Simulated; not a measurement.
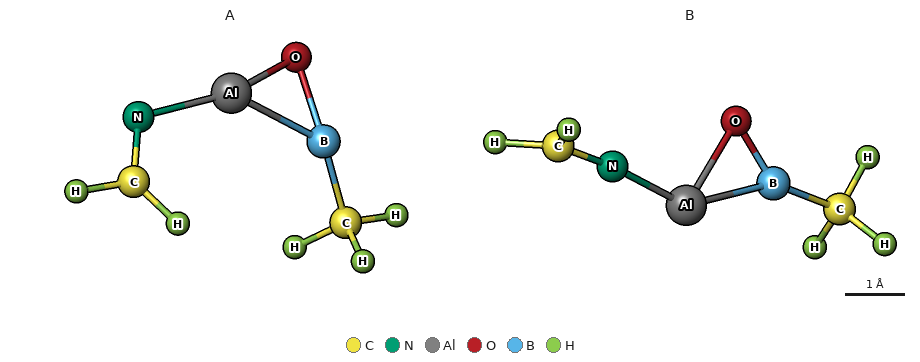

Two geometries of C$_{2}$H$_{5}$AlBNO (coarse preliminary run), drawn at one scale. One is the start of a relaxation, the other its converged end. Style: ball-and-stick. Shown from a free direction.

These are results of RKS PBE-D4/def2-SVP, not measurements. Settings: force threshold 0.03 eV/Å; at most 200 steps.

Which one is relaxed?

Answer. Structure B is the relaxed one. The start comes from a force field. After 28 accepted moves (34 points after the start) the energy has fallen by 53.4 kcal/mol. Largest force component: 3.8 eV/Å at the start, 0.028 eV/Å at the end. The line search rejected the trial steps at points 11, 18, 20, 27, 29, 33 of the run, counted from 0. The forces were under the threshold at step 30 (counted from 0), but the run went on from there. An H atom moves most after the best rigid fit: 2.80 Å. By element the largest moves are H 2.80 Å, Al 1.92 Å, O 1.26 Å, C 0.94 Å, N 0.92 Å, B 0.74 Å. Some distances before and after: B–O 1.521 → 1.309 Å, Al–N 1.877 → 1.765 Å, Al–O 1.852 → 1.935 Å, C–H 1.041 → 1.122 Å. Among the angles between lasting bonds that change: C–N–Al 119.6° → 174.0°, N–Al–O 159.2° → 109.6°, Al–B–C 137.6° → 153.2°. Cost: 49 s on 4 threads of Arm Neoverse V2, on a shared host.
